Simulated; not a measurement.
## The 3-layer 2H-WSe2 (2H stacking) between two gates

How do the bands of the 3-layer 2H-WSe2 (2H stacking) follow a displacement field between two gates?

Method: plane-wave DFT, PBE-D3(BJ), built-in PAW (set soft_1); PAW set soft_1, in the first sound run; inputs show where later runs differ.

**1. The structure**

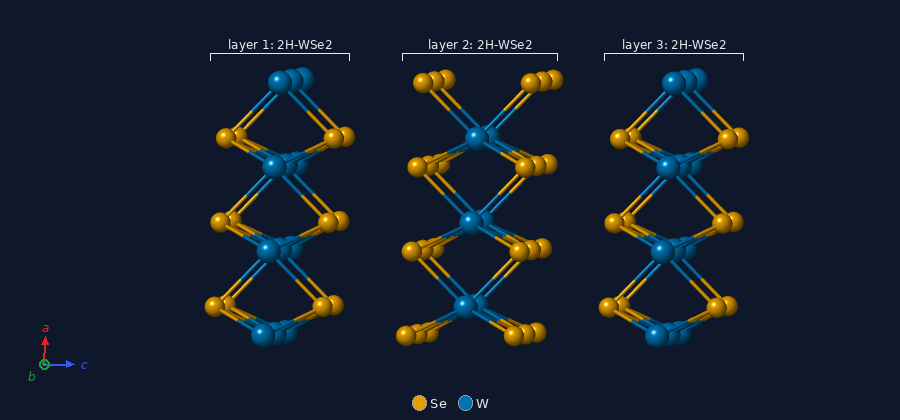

The starting structure, seen from the side, with the c axis across the page (selenium orange, tungsten blue). 3×2×1 cells are drawn. Bonds to atoms that aren't drawn are left out. Some periodic images of atoms are drawn too.

The cell holds 9 atoms: 6 Se and 3 W. Cell: a = 3.320 Å, b = 3.320 Å, c = 65.821 Å, α = 90.0°, β = 90.0°, γ = 120.0°. Regions: layer 1: 2H-WSe2, 3 atoms (2 Se and 1 W); layer 2: 2H-WSe2, 3 atoms (2 Se and 1 W); layer 3: 2H-WSe2, 3 atoms (2 Se and 1 W). Vacuum lies along c.

**2. Relaxation**

The starting cell is a guess, so the in-plane lattice and the atoms are relaxed first, with the slab cut off from its images along the normal.

The input, input.yaml:

```yaml
crystal:
  lattice:
    - [3.32, 0.0, 0.0]
    - [-1.66, 2.8752043406, 0.0]
    - [0.0, 0.0, 65.8210438029]
  atoms:
    - { symbol: Se, position: [0.3333333333, 0.6666666667, 0.3676635708] }
    - { symbol: W, position: [0.0, 0.0, 0.3960765807] }
    - { symbol: Se, position: [0.3333333333, 0.6666666667, 0.4244895906] }
    - { symbol: Se, position: [0.0, 0.0, 0.4715869901] }
    - { symbol: W, position: [0.3333333333, 0.6666666667, 0.5] }
    - { symbol: Se, position: [0.0, 0.0, 0.5284130099] }
    - { symbol: Se, position: [0.3333333333, 0.6666666667, 0.5755104094] }
    - { symbol: W, position: [0.0, 0.0, 0.6039234193] }
    - { symbol: Se, position: [0.3333333333, 0.6666666667, 0.6323364292] }
  periodic: [true, true, false]
kpoints:
  mp_grid: { grid: [12, 12, 1] }
hamiltonian:
  xc: pbe
  dispersion: d3bj
  pseudopotentials: { kind: paw, paw: { folder: soft_1 } }
scf:
  occupations: { method: fermi_dirac, width: 0.05 }
  convergence: { dr2_threshold: 1.0e-09 }
relax:
  f_tol: 0.004
  max_steps: 90
  cell: {}
output:
  write_potential: true
  write_density: true
  volumetric_format: npy
```

The run is started by

```
$ dft run input.yaml --threads 4 --pin off --max-ram 16384MiB --backend cpu --events-out ev --progress --plain --runs-dir out
```

Numbers of over 12 decimals in the logs are rounded to 6 here.

Output:

```text
Warning: relax.cell: scf.convergence.dr2_threshold = 1e-9 eV is looser than the 1.19694596298e-10 eV advised for a relaxation that steers and ends on the stress (1e-10 eV for each atom of the cell: 9, times the square of relax.cell.stress_2d_tol = 0.05 N/m over 27.4 Å (the atoms' height at the walk's start and 5 Å past either face), 1.823e-2 GPa, over a crystal's default 0.05). What an SCF threshold leaves in a stress goes as its square root, and in the free energy as the threshold itself, and one threshold admits the most on a small cell: [figures from the program's tests cut] Set scf.convergence.dr2_threshold to 1.19694596298e-10 eV or tighter. [rest of the remark cut]
Engine: dft, aarch64-unknown-linux-gnu
Pseudopotentials: kind: paw
Pseudopotential: Se, paw, valence charge 16, recommended cutoff 420 eV (normal), soft_1/Se.paw
Pseudopotential: W, paw, valence charge 14, recommended cutoff 420 eV (normal), soft_1/W.paw
Functional definition: PBE
  parameter kappa = 0.804
  parameter beta = 0.066725
  exchange = pbe_x(kappa = kappa, mu = beta*pi^2/3)
  correlation = pbe_c(beta = beta)
Crystal: 9 atoms, lattice volume = 628.307 Å³
Basis set: ecut = 420 eV, 12471 PW (Γ), exchange–correlation on 48×48×900 points (8 copies of the dense FFT grid, shifted against one another)
Bands: 83, of which v1, the nominal top of the filled ones, is band 69 counted from 1 (68 counted from 0)
Symmetry: 12 space group operations
Space group: P-6m2 (ITA 187), of the structure as read, at distance tolerance 8.6e-5 Å
k-points: 19 of 144 (time reversal used)
Non-local potential: Se, projectors of the file, l = 0: 2, l = 1: 2, l = 2: 3, l = 3: 1
Non-local potential: W, projectors of the file, l = 0: 3, l = 1: 2, l = 2: 2, l = 3: 1
PAW form: soft (Blöchl's): semilocal exchange-correlation on the pseudo side does not see the compensation charge
PAW one-centre angular grid: Se, 590 points (default); XC on 64 Gauss nodes
PAW one-centre angular grid: W, 590 points (default); XC on 64 Gauss nodes
Initial density: superposition of atomic densities (neutral atoms: chi_scale 0, normalization atom)
Initial wavefunctions: pseudopotential atomic-orbital guess
Functional: x = pbe(κ = 0.804, μ = 0.219515), c = pbe(β = 0.066725)
iter 1 solved again at ethr=2.21e-3 eV; its pass at ethr=3.10e-3 eV (dr2=3.04e0 eV) is discarded
SCF iter   1: F=—  HF=-63980.103254 eV  |F-HF|=—  |Δ(HF+E_count)|=         —  Δρ=1.88e-2  dr2=3.02e0  ethr=2.21e-3  ⟨swp⟩=1.9  Hψ=10726  notcnv=0
preconditioner: auto → Resta (q_TF=auto, 2.119 Å⁻¹)  ε∞=2.8  [insulator: Δε(μ)=0.830 eV  Ē_g=8.082 eV  σ=0.050 eV  W_gap=1.00  n_scr=44 (ndim 8)  ℏωp=10.9 eV  f_vac=0.680  D(μ)=0.00/eV (n_scr^D=0)  ε∞_Penn≈2.8  vacuum switching on, ρ_ref=4.7e-3 e/Å³]
SCF iter   2: F=—  HF=-63979.361372 eV  |F-HF|=—  |Δ(HF+E_count)|=   7.42e-1  Δρ=8.24e-3  dr2=7.11e-1  ethr=2.19e-3  ⟨swp⟩=3.4  Hψ=2986  notcnv=0
SCF iter   3: F=—  HF=-63979.382035 eV  |F-HF|=—  |Δ(HF+E_count)|=   2.07e-2  Δρ=7.84e-3  dr2=1.33e0  ethr=5.15e-4  ⟨swp⟩=4.3  Hψ=3284  notcnv=0  defer=23
SCF iter   4: F=—  HF=-63979.227054 eV  |F-HF|=—  |Δ(HF+E_count)|=   1.55e-1  Δρ=1.84e-3  dr2=1.88e-2  ethr=5.15e-4  ⟨swp⟩=3.3  Hψ=2455  notcnv=0  defer=77
SCF iter   5: F=—  HF=-63979.231284 eV  |F-HF|=—  |Δ(HF+E_count)|=   4.23e-3  Δρ=7.66e-4  dr2=3.41e-2  ethr=1.36e-5  ⟨swp⟩=3.5  Hψ=3275  notcnv=0  defer=77
SCF iter   6: F=—  HF=-63979.229311 eV  |F-HF|=—  |Δ(HF+E_count)|=   1.97e-3  Δρ=3.58e-4  dr2=2.78e-3  ethr=1.36e-5  ⟨swp⟩=2.7  Hψ=2152  notcnv=0  defer=77
SCF iter   7: F=—  HF=-63979.229279 eV  |F-HF|=—  |Δ(HF+E_count)|=   3.23e-5  Δρ=1.38e-4  dr2=1.27e-4  ethr=2.01e-6  ⟨swp⟩=3.5  Hψ=2941  notcnv=0  defer=77
SCF iter   8: F=—  HF=-63979.229354 eV  |F-HF|=—  |Δ(HF+E_count)|=   7.48e-5  Δρ=1.14e-4  dr2=3.66e-4  ethr=9.22e-8  ⟨swp⟩=3.6  Hψ=3040  notcnv=0  defer=77
SCF iter   9: F=—  HF=-63979.229318 eV  |F-HF|=—  |Δ(HF+E_count)|=   3.65e-5  Δρ=2.56e-5  dr2=7.14e-6  ethr=9.22e-8  ⟨swp⟩=2.8  Hψ=2289  notcnv=0  defer=77
SCF iter  10: F=—  HF=-63979.229177 eV  |F-HF|=—  |Δ(HF+E_count)|=   1.40e-4  Δρ=8.50e-6  dr2=6.20e-7  ethr=5.17e-9  ⟨swp⟩=3.9  Hψ=3162  notcnv=0  defer=77
SCF iter  11: F=—  HF=-63979.229178 eV  |F-HF|=—  |Δ(HF+E_count)|=   5.70e-7  Δρ=2.39e-6  dr2=8.79e-8  ethr=4.49e-10  ⟨swp⟩=3.2  Hψ=3187  notcnv=0  defer=77
SCF iter  12: F=—  HF=-63979.229178 eV  |F-HF|=—  |Δ(HF+E_count)|=   6.83e-8  Δρ=1.88e-6  dr2=9.11e-8  ethr=6.37e-11  ⟨swp⟩=3.2  Hψ=3201  notcnv=0  defer=77
SCF iter  13: F=—  HF=-63979.229178 eV  |F-HF|=—  |Δ(HF+E_count)|=   7.66e-9  Δρ=8.36e-7  dr2=1.22e-8  ethr=6.37e-11  ⟨swp⟩=2.8  Hψ=2196  notcnv=0  defer=77
SCF iter  14: F=—  HF=-63979.229178 eV  |F-HF|=—  |Δ(HF+E_count)|=   3.11e-9  Δρ=2.61e-7  dr2=1.01e-9  ethr=8.82e-12  ⟨swp⟩=3.0  Hψ=2382  notcnv=0  defer=77
SCF iter  15: F=—  HF=-63979.229178 eV  |F-HF|=—  |Δ(HF+E_count)|=   3.38e-9  Δρ=1.59e-7  dr2=1.86e-9  ethr=1.00e-12  ⟨swp⟩=11.3  Hψ=9707  notcnv=0
SCF iter  16: F=-63979.229178 eV  HF=-63979.229178 eV  |F-HF|=7.06e-10  |Δ(HF+E_count)|=   1.32e-9  Δρ=5.13e-8  dr2=5.94e-11  ethr=1.00e-12  ⟨swp⟩=7.2  Hψ=8679  notcnv=0
SCF 1 converged in 16 iterations: F = -63979.229178 eV  dr2 = 5.94e-11
  greatest PAW one-centre occupation: 1.000 electrons in one spin orbital (limit 2), on the Se atom at site 3 (counted from 0), in its partial waves of l = 2
relax step   1: F+E_penalty+E_count = -63979.22917786 eV  Δ(F+E_penalty+E_count) = +0.000e0 eV  max|allowed force component| = 2.632e0 eV/Å  Δτ_max = 0.0000 Å  P = -20.332 N/m  Ω = 628.307 Å³  fix = [c, alpha, beta]  reactions: c -0.000 N/m  (16 SCF iters, accepted)
Crystal: 9 atoms, lattice volume = 614.951 Å³
Basis set: ecut = 420 eV, 12243 PW (Γ), exchange–correlation on 48×48×900 points (8 copies of the dense FFT grid, shifted against one another)
Initial density: handed on by an earlier stage of this run
Initial wavefunctions: those handed on with the density
iter 1 solved again at ethr=7.15e-4 eV; its pass at ethr=3.10e-3 eV (dr2=9.87e-1 eV) is discarded
SCF iter   1: F=—  HF=-63981.083918 eV  |F-HF|=—  |Δ(HF+E_count)|=         —  Δρ=8.81e-3  dr2=9.92e-1  ethr=7.15e-4  ⟨swp⟩=2.7  Hψ=9838  notcnv=0
preconditioner: auto → Resta (q_TF=auto, 2.127 Å⁻¹)  ε∞=2.6  [insulator: Δε(μ)=1.443 eV  Ē_g=8.629 eV  σ=0.050 eV  W_gap=1.00  n_scr=44 (ndim 8)  ℏωp=11.0 eV  f_vac=0.689  D(μ)=0.00/eV (n_scr^D=0)  ε∞_Penn≈2.6  vacuum switching on, ρ_ref=5.4e-3 e/Å³]
SCF iter   2: F=—  HF=-63981.010079 eV  |F-HF|=—  |Δ(HF+E_count)|=   7.38e-2  Δρ=5.62e-3  dr2=5.59e-1  ethr=7.15e-4  ⟨swp⟩=4.3  Hψ=2915  notcnv=0
[...]
relax step   6: F+E_penalty+E_count = -63981.00605882 eV  Δ(F+E_penalty+E_count) = -3.666e-3 eV  max|allowed force component| = 5.099e-3 eV/Å  Δτ_max = 0.0506 Å  P = +0.020 N/m  Ω = 613.778 Å³  energy of the carried Pulay correction = +7.751e-4 eV  fix = [c, alpha, beta]  reactions: c +0.000 N/m  (11 SCF iters, accepted)
relax step   7: F+E_penalty+E_count = -63981.00623938 eV  Δ(F+E_penalty+E_count) = -1.806e-4 eV  max|allowed force component| = 2.518e-2 eV/Å  Δτ_max = 0.0239 Å  P = -0.106 N/m  Ω = 613.660 Å³  energy of the carried Pulay correction = +7.815e-4 eV  fix = [c, alpha, beta]  reactions: c -0.000 N/m  (10 SCF iters, accepted)
relax step   8: F+E_penalty+E_count = -63981.00630169 eV  Δ(F+E_penalty+E_count) = -6.232e-5 eV  max|allowed force component| = 3.709e-3 eV/Å  Δτ_max = 0.0031 Å  P = +0.043 N/m  Ω = 613.602 Å³  energy of the carried Pulay correction = +7.846e-4 eV  fix = [c, alpha, beta]  reactions: c +0.000 N/m  (8 SCF iters, accepted)
relax step   9: F+E_penalty+E_count = -63981.00531898 eV  Δ(F+E_penalty+E_count) = +9.827e-4 eV  max|allowed force component| = 3.877e-3 eV/Å  Δτ_max = 0.0000 Å  P = +0.057 N/m  Ω = 613.602 Å³  fix = [c, alpha, beta]  reactions: c +0.000 N/m  stress off target by 5.66e-2 N/m on what of the cell is left free  SCF on the basis re-selected at this cell (its energy is not comparable with the rows above)  (6 SCF iters)
relax step  10: F+E_penalty+E_count = -63981.00531494 eV  Δ(F+E_penalty+E_count) = +4.032e-6 eV  max|allowed force component| = 8.780e-5 eV/Å  Δτ_max = 0.0004 Å  P = +0.001 N/m  Ω = 613.709 Å³  energy of the carried Pulay correction = -7.698e-6 eV  fix = [c, alpha, beta]  reactions: c +0.000 N/m  (7 SCF iters, accepted)
iter 1 solved again at ethr=7.05e-7 eV; its pass at ethr=3.10e-3 eV (dr2=9.73e-4 eV) is discarded
SCF iter   1: F=—  HF=-63981.003811 eV  |F-HF|=—  |Δ(HF+E_count)|=         —  Δρ=4.54e-5  dr2=2.88e-7  ethr=7.05e-7  ⟨swp⟩=6.3  Hψ=14806  notcnv=0
eigensolver tolerance schedule: the retry pair's looser diagonalisation over-reported the residual by 3382.55 of it (diagonalisation noise at 3.34 of the residual, at the tolerance the schedule requests for it); recorded, not acted on — ethr = c·dr2/N_el stays at c = 1.0e-1
preconditioner: auto → Resta (q_TF=auto, 2.128 Å⁻¹)  ε∞=2.6  [insulator: Δε(μ)=1.099 eV  Ē_g=8.721 eV  σ=0.050 eV  W_gap=1.00  n_scr=44 (ndim 8)  ℏωp=11.0 eV  f_vac=0.702  D(μ)=0.00/eV (n_scr^D=0)  ε∞_Penn≈2.6  vacuum switching on, ρ_ref=5.5e-3 e/Å³]
SCF iter   2: F=—  HF=-63981.004639 eV  |F-HF|=—  |Δ(HF+E_count)|=   8.27e-4  Δρ=2.28e-5  dr2=9.90e-8  ethr=2.08e-10  ⟨swp⟩=5.6  Hψ=5467  notcnv=0
SCF iter   3: F=—  HF=-63981.005161 eV  |F-HF|=—  |Δ(HF+E_count)|=   5.22e-4  Δρ=8.06e-6  dr2=5.56e-8  ethr=7.18e-11  ⟨swp⟩=3.6  Hψ=2653  notcnv=0
SCF iter   4: F=—  HF=-63981.005312 eV  |F-HF|=—  |Δ(HF+E_count)|=   1.51e-4  Δρ=1.15e-6  dr2=9.46e-9  ethr=4.03e-11  ⟨swp⟩=3.3  Hψ=2465  notcnv=0
SCF iter   5: F=-63981.005321 eV  HF=-63981.005321 eV  |F-HF|=5.52e-7  |Δ(HF+E_count)|=   9.37e-6  Δρ=2.46e-7  dr2=5.15e-10  ethr=1.00e-12  ⟨swp⟩=15.9  Hψ=13624  notcnv=0
SCF 11 converged in 5 iterations: F = -63981.005321 eV  dr2 = 5.15e-10
relax step  11: F+E_penalty+E_count = -63981.00532145 eV  Δ(F+E_penalty+E_count) = -6.512e-6 eV  max|allowed force component| = 9.538e-5 eV/Å  Δτ_max = 0.0000 Å  P = +0.001 N/m  Ω = 613.709 Å³  fix = [c, alpha, beta]  reactions: c +0.000 N/m  stress off target by 8.41e-4 N/m on what of the cell is left free  SCF on the basis re-selected at this cell (its energy is not comparable with the rows above)  (5 SCF iters)
basis re-selected at this cell: Δ(F+E_penalty+E_count) = -6.512e-6 eV, ΔP = -0.000 N/m vs the last step (what re-selecting the basis moved, of the pressure what is left beyond the Pulay correction that the steps carried, after the strain that the cell walked since its last selection, with what the two solves' SCF thresholds leave and, on support functions, any second-order correction that the steps lacked; it is no m [...]
WARN: The output density's exchange-correlation potential varies sharply where the density is thin. Do not read a vacuum level from v_tot or v_xc, or from such a field of the output density. On a cell that repeats whose density bears no net charge and no dipole along the vacuum's axis use v_es (v_loc + v_h of the components); under efield.dipole_correction with no amplitude use v_es + v_field, which holds any externa [...]
SCF converged after 5 iterations
Free energy (F): -63981.005321 eV
Harris-Foulkes:  -63981.005321 eV  (|F-HF|=5.52e-7)
Internal energy: -63981.005321 eV  (E = F + TS)
E sigma→0 (E₀):  -63981.005321 eV
Entropy (-TS):   -0.000001 eV (-0.000 meV/atom)
Fermi energy:    -4.316668 eV
--- Per-component energies (eV) ---
  E_band       = -4969.944431
  E_kinetic    = 1934.552861
  E_local      = -1901355.945429  (includes V_loc(G=0)·N_el)
  E_nonlocal   = -2201.417190
  E_hartree    = 949753.288694
  E_xc         = -1316.696999
  E_vxc        = -1240.652972  (∫ρ·V_xc dr)
  E_paw        = -38512.538479  (= ΣΔE_a)
  E_vpaw       = -1613.072947  (= ΣTr[D̂ρ^β])
  E_aug_tail   = -0.001858  (compensation charges beyond the density's cutoff)
  E_ewald      = 927721.595732
  E_disp       = -3.842652  (pairwise vdW)
  E_smearing   = -0.000001  (= −TS)
  E_closure    = -0.000000  (closes the sum)
  Σ components = -63981.005321   (vs F -63981.005321, Δ=0.00e0)
--- Forces (eV/Å), atoms counted from 1 ---
  atom   1  Se    -0.00000000    -0.00000000     0.00009538
  atom   2  W     -0.00000000     0.00000000     0.00008945
  atom   3  Se     0.00000000    -0.00000000     0.00000459
  atom   4  Se     0.00000000     0.00000000     0.00005217
  atom   5  W      0.00000000    -0.00000000    -0.00000000
  atom   6  Se     0.00000000     0.00000000    -0.00005217
  atom   7  Se     0.00000000    -0.00000000    -0.00000459
  atom   8  W     -0.00000000     0.00000000    -0.00008945
  atom   9  Se    -0.00000000    -0.00000000    -0.00009538
  max |Σ_I F_I| component: 4.86e-17 eV/Å
--- 2D stress c σ (N/m, compression-positive) ---
        0.000841      -0.000000      -0.000000
       -0.000000       0.000841      -0.000000
       -0.000000      -0.000000       0.000000
  P = ½ c Tr σ = 0.0008 N/m
--- Band table (eV; the first three rows and the last of 19) ---
  k-point 0: bands = [... 65 lower, -6.2087, -5.7366, -5.1003, -4.8250, -2.1201, -2.1201, -2.1032, -2.1032, ... 10 higher]
  k-point 1: bands = [... 65 lower, -6.0352, -5.7203, -5.1764, -4.9833, -2.3584, -2.3327, -2.3033, -2.3026, ... 10 higher]
  k-point 2: bands = [... 65 lower, -6.1100, -5.7850, -5.5289, -5.4634, -3.0726, -2.8979, -2.6707, -2.5410, ... 10 higher]
  k-point 18: bands = [... 65 lower, -7.3734, -5.1883, -5.0805, -4.9781, -3.3821, -3.3700, -3.3699, -2.8023, ... 10 higher]
  the weakly bound empty levels are not read free of the cell's end (no_gap_told)
--- Relaxed structure (9 steps of the walk, 9 accepted, 2 SCFs on fresh bases) ---
  F+E_penalty+E_count = -63981.00532145 eV   max|allowed force component| = 9.538e-5 eV/Å   (the final SCF, on the basis selected at the relaxed cell)
  cell:  # Å, volume = 613.7094 Å³
    - [3.281208, -2.153412446896091e-18, 0]
    - [-1.640604, 2.841609, 0]
    - [0, 0, 65.8210438029]
  atoms:
    - { symbol: Se, position: [0.333333, 0.666667, 0.377173] }
    - { symbol: W, position: [-2.45839002606195e-18, -2.1701890401338522e-17, 0.402778] }
    - { symbol: Se, position: [0.333333, 0.666667, 0.428373] }
    - { symbol: Se, position: [-1.0399077970109783e-18, -2.170189040133847e-17, 0.474422] }
    - { symbol: W, position: [0.333333, 0.666667, 0.500000] }
    - { symbol: Se, position: [1.0399077970110307e-18, -2.170189040133847e-17, 0.525578] }
    - { symbol: Se, position: [0.333333, 0.666667, 0.571627] }
    - { symbol: W, position: [2.458390026061893e-18, -2.1701890401338528e-17, 0.597222] }
    - { symbol: Se, position: [0.333333, 0.666667, 0.622827] }
```

The job ended after 6.3 min (4 threads of Arm Neoverse V1, shared host; peak memory 1.8 GiB; 25 min of CPU time).

Relaxation path:

```csv
step,energy less that of the first step (eV),largest force component (eV/Å),volume (Å³)
1,0.0000,2.6318,628.31
2,-1.6960,0.1806,614.95
3,-1.7450,0.0693,610.22
4,-1.7723,0.0306,614.62
5,-1.7732,0.0562,612.08
6,-1.7769,0.0051,613.78
7,-1.7771,0.0252,613.66
8,-1.7771,0.0037,613.60
9*,-1.7761,0.0039,613.60
10,-1.7761,0.0001,613.71
11*,-1.7761,0.0001,613.71
```

Relaxation steps marked * repeat the geometry before them on a plane-wave basis chosen anew for their cell, so energy and pressure can jump there.

The run keeps the 12 symmetry operations that it works with, so distortions that break them were not tested.

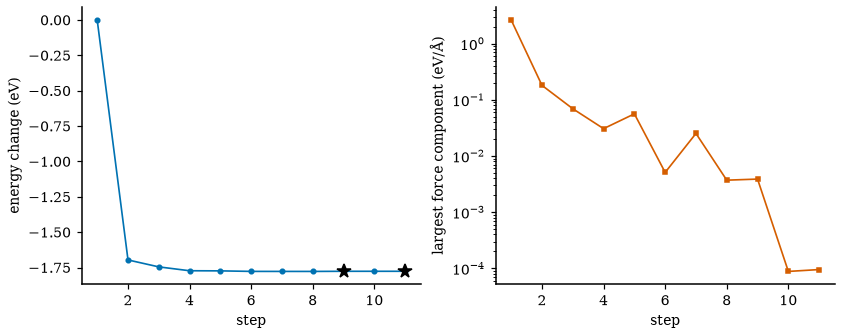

Energy and largest force along the relaxation. Stars mark steps on a basis chosen anew.

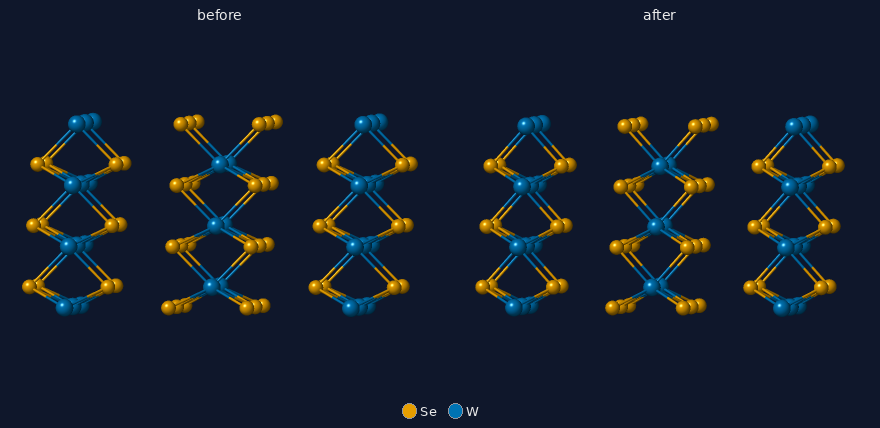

The structure before and after the relaxation, drawn at the same scale. Bonds to atoms that aren't drawn are left out.

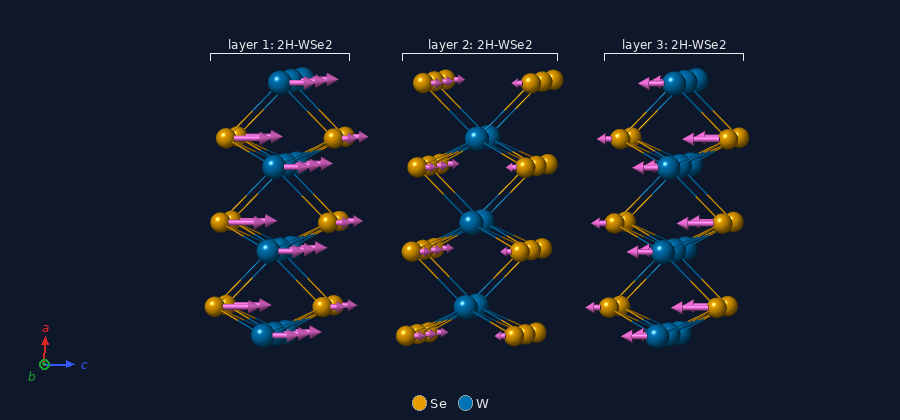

Displacements in the relaxation, exaggerated, measured against the changing cell; the longest in the cell stands for 0.63 Å. Bonds to atoms that aren't drawn are left out. 3×2×1 cells are drawn. Some periodic images of atoms are drawn too.

```csv
cell as run,before,after,change
a (Å),3.320,3.281,-1.2 %
b (Å),3.320,3.281,-1.2 %
```

The atoms that moved most (Å, along periodic axes as changes of fractional coordinates times the final cell, across vacuum about the mean position):

```csv
atom,dx,dy,dz,length
Se1,0.000,0.000,0.626,0.626
Se9,0.000,0.000,-0.626,0.626
W2,0.000,0.000,0.441,0.441
W8,0.000,0.000,-0.441,0.441
Se3,0.000,0.000,0.256,0.256
Se7,0.000,0.000,-0.256,0.256
Se4,0.000,0.000,0.187,0.187
Se6,0.000,0.000,-0.187,0.187
```

The relaxed structure:

```cif
data_structure
_symmetry_space_group_name_H-M 'P 1'
_symmetry_Int_Tables_number 1
_cell_length_a 3.2812
_cell_length_b 3.2812
_cell_length_c 65.8210
_cell_angle_alpha 90.000
_cell_angle_beta 90.000
_cell_angle_gamma 120.000
_cell_volume 613.71
loop_
_atom_site_label
_atom_site_type_symbol
_atom_site_fract_x
_atom_site_fract_y
_atom_site_fract_z
_atom_site_occupancy
Se1 Se 0.33333 0.66667 0.37717 1
W2 W 0.00000 0.00000 0.40278 1
Se3 Se 0.33333 0.66667 0.42837 1
Se4 Se 0.00000 0.00000 0.47442 1
W5 W 0.33333 0.66667 0.50000 1
Se6 Se 0.00000 0.00000 0.52558 1
Se7 Se 0.33333 0.66667 0.57163 1
W8 W 0.00000 0.00000 0.59722 1
Se9 Se 0.33333 0.66667 0.62283 1
```

The lattice constant a goes from 3.320 to 3.281 Å.

(Continued in part 2 of 3.)

[Logs are printed without paths, hosts, clocks, repeated set-up lines and the standing remarks that a program may print on its own settings, such as how far it seeks lower states.]

[Hosts, paths, dates, database ids (printed as entryN), source tags and the programs' standing remarks are cut or masked in the printed files.]

[Maps of the electrostatic potential energy from the program leave out the sawtooth potential of an applied field or a dipole correction, so their vacuum need not be flat; planar profiles and work functions include it.]
